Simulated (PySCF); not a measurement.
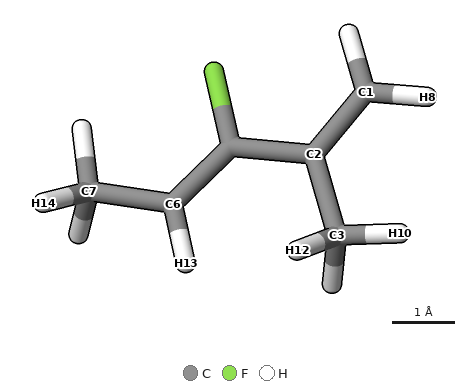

*The structure (stick view, seen at a tilt; atoms are numbered from 1 in the order of the input).*

Bond lengths as drawn: C–C 1.33 to 1.50 Å, C–F 1.36 Å and C–H 1.08 to 1.09 Å.

**Run report: C6H9F (charge +2), NMR shielding calculation**

C6H9F, charge +2, computed with GIAO OLYP/pcSseg-1 NMR shielding, non-relativistic, gas phase (PySCF 2.14.0).

Some settings of this run were made unusual or wrong on purpose. The geometry comes from this level: GFN2-xTB. Figures and captions count atoms from 1; the log counts them from 0 in places.

## The input
```
{"job": {"kind": "nmr", "xc": "OLYP", "basis": "pcSseg-1", "pop": false, "scf": {"max_cycle": 96}}, "charge": 2, "multiplicity": 1}
C     -1.877192     1.395521    -0.642949
C     -1.129519     0.350875    -0.290135
C     -1.707954    -1.023611    -0.128313
C      0.300636     0.504960    -0.043955
F      0.758972     1.776005    -0.214658
C      1.171905    -0.436947     0.315939
C      2.625254    -0.204007     0.549891
H     -2.932354     1.293609    -0.827087
H     -1.461308     2.381450    -0.757163
H     -2.773570    -1.007434    -0.339437
H     -1.560637    -1.382959     0.888774
H     -1.229666    -1.724821    -0.810176
H      0.818637    -1.446271     0.451835
H      3.216231    -0.836862    -0.112449
H      2.884995    -0.465873     1.575891
H      2.887973     0.835309     0.372581
```

The first line tells a small driver script what to run in PySCF; the rest is the geometry in Å.

Hardware: 1 CPU thread, shared host.

Launch command:
```bash
OMP_NUM_THREADS=1 python <driver script> task.json out
```

## The program's output
```
final grid: 127200 points
cycle   1  E = -332.7181127058  dE =  1.488e+00  |g| = 7.367e-01  |ddm| = 3.604e+00
cycle   2  E = -331.5685341712  dE =  1.150e+00  |g| = 2.144e+00  |ddm| = 2.744e+00
cycle   3  E = -332.8014113624  dE = -1.233e+00  |g| = 4.014e-01  |ddm| = 2.046e+00
cycle   4  E = -332.6809839836  dE =  1.204e-01  |g| = 6.280e-01  |ddm| = 1.059e+00
cycle   5  E = -332.8413921445  dE = -1.604e-01  |g| = 2.572e-01  |ddm| = 8.830e-01
cycle   6  E = -332.8623439068  dE = -2.095e-02  |g| = 5.129e-02  |ddm| = 2.370e-01
cycle   7  E = -332.8624606492  dE = -1.167e-04  |g| = 4.522e-02  |ddm| = 8.672e-02
cycle   8  E = -332.8629098442  dE = -4.492e-04  |g| = 1.333e-02  |ddm| = 3.980e-02
cycle   9  E = -332.8629839290  dE = -7.408e-05  |g| = 3.191e-03  |ddm| = 1.600e-02
cycle  10  E = -332.8629849023  dE = -9.733e-07  |g| = 2.202e-03  |ddm| = 3.972e-03
cycle  11  E = -332.8629864750  dE = -1.573e-06  |g| = 4.646e-04  |ddm| = 1.870e-03
cycle  12  E = -332.8629865178  dE = -4.275e-08  |g| = 2.864e-04  |ddm| = 3.934e-04
cycle  13  E = -332.8629865507  dE = -3.290e-08  |g| = 2.659e-05  |ddm| = 3.208e-04
cycle  14  E = -332.8629865506  dE =  5.764e-11  |g| = 2.744e-05  |ddm| = 4.388e-05
converged SCF energy = -332.8629865506

GIAO shielding tensors (ppm)
atom      isotropic    diamagn.    paramagn.     s11        s22        s33       span
  0 C      -68.677     247.321    -315.998   -225.479   -142.426    161.873    387.352
  1 C      -12.178     266.429    -278.607   -126.055    -51.700    141.221    267.276
  2 C      133.498     248.642    -115.144    101.297    147.856    151.343     50.046
  3 C      -17.109     255.553    -272.662   -108.222     -5.560     62.454    170.676
  4 F      -18.017     475.404    -493.422   -319.705    -98.418    364.072    683.778
  5 C      -98.113     259.997    -358.110   -333.577   -119.334    158.573    492.150
  6 C       75.229     251.933    -176.704    -10.072     57.519    178.240    188.312
  7 H       20.719      26.257      -5.538     12.731     21.966     27.459     14.728
  8 H       20.069      28.298      -8.229     12.665     21.094     26.449     13.785
  9 H       27.543      26.756       0.787     24.018     26.009     32.601      8.583
 10 H       27.285      28.448      -1.163     23.971     26.364     31.521      7.551
 11 H       27.277      28.452      -1.175     23.961     26.358     31.512      7.551
 12 H       19.152      33.158     -14.006      8.205     20.044     29.206     21.001
 13 H       25.671      23.821       1.849     22.856     24.315     29.842      6.985
 14 H       25.710      23.787       1.923     22.887     24.267     29.976      7.089
 15 H       25.606      28.502      -2.897     22.386     26.427     28.003      5.617
```

## Outcome

- outcome: converged
- total energy: −332.862987 hartree
- HOMO: −18.40 eV
- LUMO: −17.46 eV
- isotropic shielding, C: −98.1 to 133.5 ppm
- isotropic shielding, F: −18.0 ppm
- isotropic shielding, H: 19.2 to 27.5 ppm
- wall time: 80 s
- peak memory: 0.87 GiB

## Diagnosis

Some settings of this run were drawn to be unusual or wrong. It converged; results that depend on the unusual settings are not reference values.
